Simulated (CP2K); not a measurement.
# C2H3Br (vinyl bromide): GFN0-xTB

Aim: the energy change on altering one bond length of C2H3Br (vinyl bromide) at GFN0-xTB, from 2 runs. 

Program for the calculation: CP2K 2026.2.

5 further runs of the same task are left out: 2 that didn't finish, 3 set aside as unsound or not needed.

### 1 The molecule

The species is C2H3Br (6 atoms), meant as a singlet with charge 0. As SMILES, `C=CBr`. The coordinates come from a GFN2-xTB relaxation.

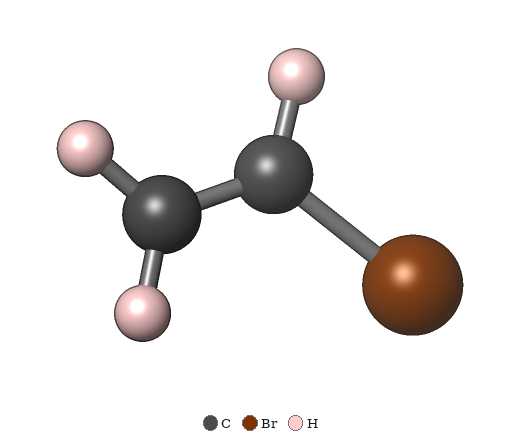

The structure, seen from a chosen angle (carbon dark grey, bromine brown, hydrogen pink).

### 2 Energy and gradient at GFN0-xTB

mol.inp reads:

```
&GLOBAL
   PROJECT_NAME mol
   RUN_TYPE ENERGY_FORCE
   PRINT_LEVEL MEDIUM
&END GLOBAL

&FORCE_EVAL
   METHOD QUICKSTEP
   &DFT
      &QS
         METHOD XTB
         EPS_DEFAULT 1.0E-10
         &XTB
            GFN_TYPE 0
            CHECK_ATOMIC_CHARGES F
         &END XTB
      &END QS
      &POISSON
         PERIODIC NONE
         POISSON_SOLVER ANALYTIC
      &END POISSON
      &SCF
         SCF_GUESS ATOMIC
         EPS_SCF 1.0E-06
         MAX_SCF 150
         ADDED_MOS 2
         &DIAGONALIZATION
            ALGORITHM STANDARD
         &END DIAGONALIZATION
         &MIXING
            METHOD DIRECT_P_MIXING
            ALPHA 0.4
         &END MIXING
         &SMEAR ON
            METHOD FERMI_DIRAC
            ELECTRONIC_TEMPERATURE [K] 300
         &END SMEAR
      &END SCF
      &PRINT
         &MOMENTS
            PERIODIC F
            REFERENCE COM
            MAX_MOMENT 1
         &END MOMENTS
         &MO ON
            ENERGIES T
            OCCUPATION_NUMBERS T
            NDIGITS 6
            &EACH
               QS_SCF 0
            &END EACH
            ADD_LAST NUMERIC
         &END MO
         &HIRSHFELD OFF
         &END HIRSHFELD
      &END PRINT
   &END DFT
   &SUBSYS
      &CELL
         ABC 18.2 18.9 18.1
         PERIODIC NONE
      &END CELL
      &COORD
         C     -0.549120     0.212970    -0.469300
         C      0.418270     0.033260     0.405260
         Br     1.200130    -1.660070     0.741920
         H     -0.957300    -0.595910    -1.050980
         H     -0.964090     1.192420    -0.631760
         H      0.852120     0.817330     1.004860
      &END COORD
      &TOPOLOGY
         &CENTER_COORDINATES
         &END CENTER_COORDINATES
      &END TOPOLOGY
   &END SUBSYS
   &PRINT
      &FORCES ON
      &END FORCES
   &END PRINT
&END FORCE_EVAL
```

Started as:

```bash
$ OMP_NUM_THREADS=1 cp2k.psmp -i mol.inp -o mol.out
```

What it wrote:

```text
CP2K| version string:                                       CP2K version 2026.2
[...]
 GLOBAL| Method name                                                        CP2K
[...]
 GLOBAL| Run type                                                   ENERGY_FORCE
[...]
                             - Atoms:                                          6
[...]
                             - Spherical basis functions:                     23
[...]
 Number of electrons:                                                         18
[...]
  Fermi energy:                                                -0.29165946998699
[...]
 TB_DIPOLE| Moment [Debye]         -0.31071324       0.95187137      -0.06671591
 TB_DIPOLE| Derivative [a.u.]       0.00000000       0.00000000       0.00000000
[...]
 ENERGY| Total FORCE_EVAL ( QS ) energy [hartree]             -9.512609917201999
 FORCES| Atomic forces [hartree/bohr]
 FORCES|   Atom     x               y               z               |f|
 FORCES|      1  2.35487472E-03  4.59951291E-03  3.13366036E-03   6.04324261E-03
 FORCES|      2  9.66407649E-04 -9.24866391E-03 -1.24252771E-03   9.38166312E-03
 FORCES|      3  1.63482683E-03 -2.42592150E-03  9.99402013E-04   3.09136835E-03
 FORCES|      4 -1.04641743E-03 -2.25032799E-03 -1.49343839E-03   2.89643293E-03
 FORCES|      5 -2.68184771E-03  3.60816949E-03 -1.57555089E-03   4.76377527E-03
 FORCES|      6 -1.22784407E-03  5.71723099E-03  1.78454625E-04   5.85031430E-03
 FORCES| Sum     1.30104261E-16  1.32706346E-16 -2.03016857E-17
 FORCES| Total atomic force                                       1.86949863E-16
[...]
```

Run time: 0.4 s. Hardware: 1 thread of Arm Neoverse N1, shared host; peak memory 0.14 GiB.

### 3 The distorted shape, same level

run.inp reads:

```
&global
 project run
 run_type ENERGY_FORCE
 print_level MEDIUM
&end global
&force_eval
 method Quickstep
 &dft
  &qs
   method XTB
   eps_default 1.0E-10
   &xtb
    gfn_type 0
    check_atomic_charges F
   &end xtb
  &end qs
  &poisson
   periodic NONE
   poisson_solver ANALYTIC
  &end poisson
  &scf
   scf_guess ATOMIC
   eps_scf 1.0E-06
   max_scf 150
   added_mos 2
   &diagonalization
    algorithm STANDARD
   &end diagonalization
   &mixing
    method DIRECT_P_MIXING
    alpha 0.4
   &end mixing
   &smear ON
    method FERMI_DIRAC
    electronic_temperature [K] 300
   &end smear
  &end scf
  &print
   &moments
    periodic F
    reference COM
    max_moment 1
   &end moments
   &mo ON
    energies T
    occupation_numbers T
    ndigits 6
    &each
     qs_scf 0
    &end each
    add_last NUMERIC
   &end mo
   &hirshfeld OFF
   &end hirshfeld
  &end print
 &end dft
 &subsys
  &cell
   abc 18.2 19 18.1
   periodic NONE
  &end cell
  &coord
   C     -0.466117     0.017060    -0.436805
   C      0.501273    -0.162650     0.437755
   Br     1.283133    -1.855980     0.774415
   H     -0.874297    -0.791820    -1.018485
   H     -0.964090     1.192420    -0.631760
   H      0.935123     0.621420     1.037355
  &end coord
  &topology
   &center_coordinates
   &end center_coordinates
  &end topology
 &end subsys
 # extra output
 &print
  &forces ON
  &end forces
 &end print
&end force_eval
```

Started as:

```bash
$ OMP_NUM_THREADS=1 cp2k.psmp -i run.inp > run.out 2>&1
```

What it wrote:

```text
CP2K| version string:                                       CP2K version 2026.2
[...]
 GLOBAL| Method name                                                        CP2K
[...]
 GLOBAL| Run type                                                   ENERGY_FORCE
[...]
                             - Atoms:                                          6
[...]
                             - Spherical basis functions:                     23
[...]
 Number of electrons:                                                         18
[...]
  Fermi energy:                                                -0.29148702842210
[...]
 TB_DIPOLE| Moment [Debye]         -0.08094596       0.52651938       0.05034212
 TB_DIPOLE| Derivative [a.u.]       0.00000000       0.00000000       0.00000000
[...]
 ENERGY| Total FORCE_EVAL ( QS ) energy [hartree]             -9.495487456600880
 FORCES| Atomic forces [hartree/bohr]
 FORCES|   Atom     x               y               z               |f|
 FORCES|      1 -1.90767295E-02  5.93865203E-02 -4.25073127E-03   6.25199897E-02
 FORCES|      2 -3.17097317E-03 -2.90592187E-03 -3.66010793E-03   5.64764047E-03
 FORCES|      3  9.58588869E-04 -2.36829055E-03  3.73520994E-04   2.58209425E-03
 FORCES|      4 -3.20076406E-03  2.67043577E-03 -2.37066322E-03   4.79543135E-03
 FORCES|      5  2.53378612E-02 -6.22585238E-02  9.42699772E-03   6.78748796E-02
 FORCES|      6 -8.47983287E-04  5.47578020E-03  4.80983713E-04   5.56188725E-03
 FORCES| Sum     9.75781955E-17 -8.93382590E-17  7.78457160E-17
 FORCES| Total atomic force                                       1.53501740E-16
[...]
```

Wall time 0.39 s (1 thread of Arm Neoverse N1, shared host); peak memory 0.14 GiB.

### 4 Results

Level: GFN0-xTB.

| quantity | value |
| --- | --- |
| first shape: total energy | -9.51261 Eh |
| first shape: dipole moment (from atomic charges alone) | 1.00 D |
| first shape: HOMO energy | -11.20 eV |
| first shape: LUMO energy | -7.04 eV |
| first shape: HOMO–LUMO gap | 4.16 eV |
| first shape: dispersion energy | -2.67 kJ/mol |
| first shape: largest force on an atom | 0.482 eV/Å |
| distorted shape: total energy | -9.49549 Eh |
| distorted shape: dipole moment (from atomic charges alone) | 0.54 D |
| distorted shape: HOMO energy | -11.19 eV |
| distorted shape: LUMO energy | -7.04 eV |
| distorted shape: HOMO–LUMO gap | 4.16 eV |
| distorted shape: dispersion energy | -2.67 kJ/mol |
| distorted shape: largest force on an atom | 3.490 eV/Å |
| energy change with the C1–H5 bond stretched from 1.076 to 1.291 Å | 0.466 eV |

**Reading.** With the C1–H5 bond stretched from 1.076 to 1.291 Å the energy rises by 0.47 eV (10.7 kcal/mol). The first shape isn't relaxed at this level, so the change isn't measured from a minimum. The largest force (first shape) is 0.48 eV/Å: the shape isn't a stationary point for this species at this level. The dipole (first shape) comes from point charges on the atoms alone, without atomic dipoles, so it is partial. The dipole (distorted shape) comes from point charges on the atoms alone, without atomic dipoles, so it is partial.
